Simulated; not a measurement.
# Mending a single-point calculation on Sr$_{2}$SO

System: Sr$_{2}$SO (P4/mmm, 4 atoms in the cell).
Method of run 1: DFT, PBE, plane waves, PAW, no spin polarisation.

The structure was built on a prototype by a generator; it need not be a known phase. Some settings of this run were made unusual or wrong on purpose. The geometry comes from this level: r2SCAN. Text and figures count atoms from 1; the logs count them from 0 in places.

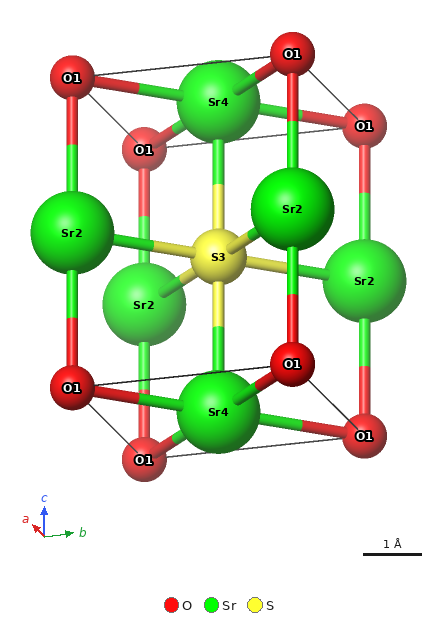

Fig. 1: The structure as given in the input (ball-and-stick view of the cell of the calculation, seen at an oblique angle; atoms are numbered from 1 in the order of the input). An atom can appear more than once, as a periodic image. Near neighbours in the periodic cell (some may lie outside the picture): O has 6 Sr at 2.84 to 2.85 Å; Sr has 2 O at 2.85 Å and 4 S at 2.84 Å; S has 6 Sr at 2.84 to 2.85 Å; Sr has 4 O at 2.84 Å and 2 S at 2.85 Å.

Input file, run 1:
```yaml
crystal:
  lattice:
    - [4.0208837633, 0.0, 0.0]
    - [0.0, 4.0208837633, 0.0]
    - [0.0, 0.0, 5.6918927016]
  atoms:
    - { symbol: O, position: [0.0, 0.0, 0.0] }
    - { symbol: Sr, position: [0.0, 0.0, 0.5] }
    - { symbol: S, position: [0.5, 0.5, 0.5] }
    - { symbol: Sr, position: [0.5, 0.5, 0.0] }
kpoints:
  mp_grid: { grid: [4, 4, 4] }
hamiltonian:
  xc: pbe
scf:
  occupations: { method: fixed }
  n_extra_bands: 5
  max_iter: 71
output:
  forces: true
  stress: true
  eigenvalues: true
basis:
  ecutwfc: 160
```

Command:
```bash
dft run input.yaml --threads 4 --pin off --max-ram 3686MiB --backend cpu --events-out ev --progress --plain --runs-dir out
```

Hardware: 4 threads of Arm Neoverse V1, 112 GiB of memory available, shared host.

Output, shortened to warnings, some set-up lines, iterations and results (run 1):
```
Warning: basis.ecutwfc = 160 eV is below the records' recommended 420 eV, and the density's cutoff is lower with it unless basis.ecutrho_ratio is high enough to keep the records' density cutoff: compare with a run at a higher cutoff
Basis set: ecut = 160 eV, 403 PW (Γ), exchange–correlation on 36×36×48 points (8 copies of the dense FFT grid, shifted against one another)
Symmetry: 16 space group operations
k-points: 18 of 64
Initial density: superposition of atomic densities (neutral atoms: chi_scale 0, normalization atom), corrected by the library's trained network
[...]
SCF iter   1: F=—  HF=-8548.099531 eV  |F-HF|=—  |Δ(HF+E_count)|=         —  Δρ=1.48e-1  dr2=1.55e1  ethr=1.77e-3  ⟨swp⟩=4.9  Hψ=1694  notcnv=0  defer=47
SCF iter   2: F=—  HF=-8545.260443 eV  |F-HF|=—  |Δ(HF+E_count)|=    2.84e0  Δρ=5.44e-2  dr2=3.02e0  ethr=1.77e-3  ⟨swp⟩=3.0  Hψ=1100  notcnv=0  defer=48
SCF iter   3: F=—  HF=-8544.658459 eV  |F-HF|=—  |Δ(HF+E_count)|=   6.02e-1  Δρ=2.87e-2  dr2=3.91e-1  ethr=1.77e-3  ⟨swp⟩=2.1  Hψ=816  notcnv=0  defer=48
SCF iter   4: F=—  HF=-8544.577535 eV  |F-HF|=—  |Δ(HF+E_count)|=   8.09e-2  Δρ=9.45e-3  dr2=1.26e-1  ethr=1.22e-3  ⟨swp⟩=2.8  Hψ=636  notcnv=0  defer=52
SCF iter   5: F=—  HF=-8544.551788 eV  |F-HF|=—  |Δ(HF+E_count)|=   2.57e-2  Δρ=1.38e-3  dr2=3.12e-3  ethr=3.93e-4  ⟨swp⟩=2.0  Hψ=567  notcnv=0  defer=42
SCF iter   6: F=—  HF=-8544.551183 eV  |F-HF|=—  |Δ(HF+E_count)|=   6.05e-4  Δρ=4.48e-4  dr2=3.24e-4  ethr=9.74e-6  ⟨swp⟩=2.0  Hψ=471  notcnv=0  defer=53
SCF iter   7: F=—  HF=-8544.551123 eV  |F-HF|=—  |Δ(HF+E_count)|=   5.96e-5  Δρ=1.42e-4  dr2=3.40e-5  ethr=1.01e-6  ⟨swp⟩=2.0  Hψ=411  notcnv=0  defer=25
SCF iter   8: F=—  HF=-8544.555745 eV  |F-HF|=—  |Δ(HF+E_count)|=   4.62e-3  Δρ=4.96e-5  dr2=2.13e-6  ethr=1.06e-7  ⟨swp⟩=2.0  Hψ=648  notcnv=0  defer=22
SCF iter   9: F=—  HF=-8544.555745 eV  |F-HF|=—  |Δ(HF+E_count)|=   4.94e-8  Δρ=2.47e-5  dr2=6.40e-7  ethr=6.66e-9  ⟨swp⟩=1.1  Hψ=361  notcnv=0  defer=22
SCF iter  10: F=-8544.555745 eV  HF=-8544.555745 eV  |F-HF|=8.55e-11  |Δ(HF+E_count)|=   1.24e-8  Δρ=1.15e-6  dr2=1.44e-9  ethr=3.13e-10  ⟨swp⟩=9.0  Hψ=2224  notcnv=0
SCF 1 converged in 10 iterations: F = -8544.555745 eV  dr2 = 1.44e-9
SCF converged after 10 iterations
Free energy (F): -8544.555745 eV
Harris-Foulkes:  -8544.555745 eV  (|F-HF|=8.55e-11)
Internal energy: -8544.555745 eV  (E = F + TS)
E sigma→0 (E₀):  -8544.555745 eV
Fermi energy:    7.063743 eV
--- Per-component energies (eV) ---
  E_band       = -181.485533
  E_kinetic    = 772.399030
  E_local      = -1610.145755  (includes V_loc(G=0)·N_el)
  E_nonlocal   = 442.505001
  E_hartree    = 414.757726
  E_xc         = -520.927554
  E_vxc        = -511.347739  (∫ρ·V_xc dr)
  E_paw        = -6133.659852  (= ΣΔE_a)
  E_vpaw       = -104.448515  (= ΣTr[D̂ρ^β])
  E_aug_tail   = 0.036901  (compensation charges beyond the density's cutoff)
  E_ewald      = -1909.521241
  E_smearing   = -0.000000  (= −TS)
  E_closure    = -0.000000  (closes the sum)
  Σ components = -8544.555745   (vs F -8544.555745, Δ=0.00e0)
--- Forces (eV/Å), atoms counted from 1 ---
  atom   1  O     -0.00000000     0.00000000     0.00000000
  atom   2  Sr     0.00000000    -0.00000000     0.00000000
  atom   3  S      0.00000000     0.00000000     0.00000000
  atom   4  Sr    -0.00000000     0.00000000     0.00000000
  max |Σ_I F_I| component: 1.63e-30 eV/Å
--- Stress (GPa, compression-positive) ---
        2.945642       0.000000       0.000000
        0.000000       2.945642       0.000000
        0.000000       0.000000       2.736291
  P = ⅓ Tr σ = 2.8759 GPa (28.759 kbar)
```

Diagnose this run and give a change of the input that cures it.

Answer. Some settings of this run were drawn to be unusual or wrong. It converged; results that depend on the unusual settings are not reference values. Warnings of the run: the cutoff is below the recommended one.

A run of the same system that converges differs from this input as follows (lines with − go, lines with + come):
```diff
-  max_iter: 71
-basis:
-  ecutwfc: 160
```

Output, shortened to warnings, some set-up lines, iterations and results (run 2):
```
Basis set: ecut = 420 eV, 1827 PW (Γ), exchange–correlation on 54×54×80 points (8 copies of the dense FFT grid, shifted against one another)
Symmetry: 16 space group operations
k-points: 18 of 64
Initial density: superposition of atomic densities (neutral atoms: chi_scale 0, normalization atom), corrected by the library's trained network
[...]
SCF iter   1: F=—  HF=-8564.330988 eV  |F-HF|=—  |Δ(HF+E_count)|=         —  Δρ=9.62e-4  dr2=1.91e-3  ethr=1.77e-3  ⟨swp⟩=5.5  Hψ=1894  notcnv=0  defer=37
SCF iter   2: F=—  HF=-8564.329728 eV  |F-HF|=—  |Δ(HF+E_count)|=   1.26e-3  Δρ=4.24e-4  dr2=3.46e-4  ethr=5.97e-6  ⟨swp⟩=2.9  Hψ=857  notcnv=0  defer=54
SCF iter   3: F=—  HF=-8564.329781 eV  |F-HF|=—  |Δ(HF+E_count)|=   5.27e-5  Δρ=2.32e-4  dr2=6.51e-5  ethr=1.08e-6  ⟨swp⟩=2.1  Hψ=500  notcnv=0  defer=54
SCF iter   4: F=—  HF=-8564.329717 eV  |F-HF|=—  |Δ(HF+E_count)|=   6.34e-5  Δρ=2.38e-4  dr2=5.33e-5  ethr=2.03e-7  ⟨swp⟩=2.0  Hψ=534  notcnv=0  defer=45
SCF iter   5: F=—  HF=-8564.329709 eV  |F-HF|=—  |Δ(HF+E_count)|=   8.65e-6  Δρ=5.57e-5  dr2=2.70e-6  ethr=1.67e-7  ⟨swp⟩=2.0  Hψ=446  notcnv=0  defer=45
SCF iter   6: F=—  HF=-8564.329709 eV  |F-HF|=—  |Δ(HF+E_count)|=   4.97e-7  Δρ=1.32e-5  dr2=1.13e-7  ethr=8.44e-9  ⟨swp⟩=2.0  Hψ=497  notcnv=0  defer=45
SCF iter   7: F=-8564.329710 eV  HF=-8564.329710 eV  |F-HF|=2.29e-9  |Δ(HF+E_count)|=   2.51e-7  Δρ=2.16e-6  dr2=4.19e-9  ethr=3.13e-10  ⟨swp⟩=14.0  Hψ=2636  notcnv=0
SCF 1 converged in 7 iterations: F = -8564.329710 eV  dr2 = 4.19e-9
SCF converged after 7 iterations
Free energy (F): -8564.329710 eV
Harris-Foulkes:  -8564.329710 eV  (|F-HF|=2.29e-9)
Internal energy: -8564.329710 eV  (E = F + TS)
E sigma→0 (E₀):  -8564.329710 eV
Fermi energy:    6.566595 eV
--- Per-component energies (eV) ---
  E_band       = -174.193098
  E_kinetic    = 774.234259
  E_local      = -1685.465803  (includes V_loc(G=0)·N_el)
  E_nonlocal   = 480.331006
  E_hartree    = 443.704825
  E_xc         = -520.787583
  E_vxc        = -509.827530  (∫ρ·V_xc dr)
  E_paw        = -6146.827535  (= ΣΔE_a)
  E_vpaw       = -120.878213  (= ΣTr[D̂ρ^β])
  E_aug_tail   = 0.002363  (compensation charges beyond the density's cutoff)
  E_ewald      = -1909.521241
  E_smearing   = -0.000000  (= −TS)
  E_closure    = -0.000000  (closes the sum)
  Σ components = -8564.329710   (vs F -8564.329710, Δ=0.00e0)
--- Forces (eV/Å), atoms counted from 1 ---
  atom   1  O      0.00000000    -0.00000000     0.00000000
  atom   2  Sr     0.00000000     0.00000000     0.00000000
  atom   3  S      0.00000000    -0.00000000     0.00000000
  atom   4  Sr     0.00000000     0.00000000     0.00000000
  max |Σ_I F_I| component: 2.42e-30 eV/Å
--- Stress (GPa, compression-positive) ---
        0.758266       0.000000       0.000000
        0.000000       0.758266       0.000000
        0.000000       0.000000       0.723521
  P = ⅓ Tr σ = 0.7467 GPa (7.467 kbar)
```

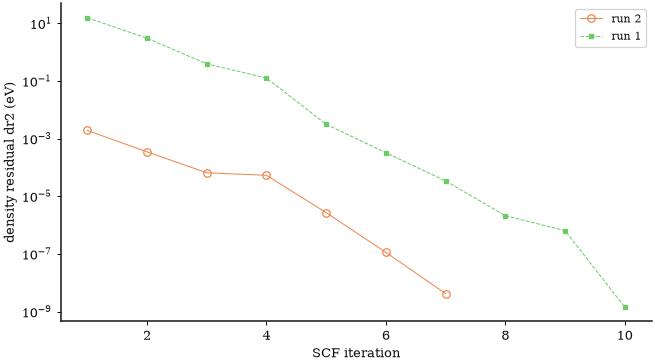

Fig. 2: Convergence of the two runs: density residual dr2 against the SCF iteration. Run 2 takes 7 iterations in all, and run 1 takes 10.

The two runs side by side:

| quantity | run 1 | run 2 |
| --- | --- | --- |
| outcome | converged | converged |
| free energy per atom (eV) | −2136.1389 | −2141.0824 |
| gap on the mesh (eV) | 1.94 | 2.20 |
| pressure (GPa) | 2.88 | 0.75 |
| largest force (eV/Å) | 0.000 | 0.000 |
| SCF iterations | 10 | 7 |
| irreducible k-points | 18 | 18 |
| plane waves at Γ | 403 | 1827 |
| wall time (shared host) | 0.52 s | 1.2 s |

The free energy of run 2 is 4943.5 meV per atom lower, which comes mainly from the change of cutoff or grids; a solver setting shouldn't move a converged energy. The gap on the mesh goes from 1.94 to 2.20 eV. The pressure goes from 2.88 to 0.75 GPa. More plane waves can only lower the energy of a fixed Hamiltonian, so the higher cutoff gives the lower value. The SCF takes 7 iterations against 10. The plane waves at Γ go from 403 to 1827.
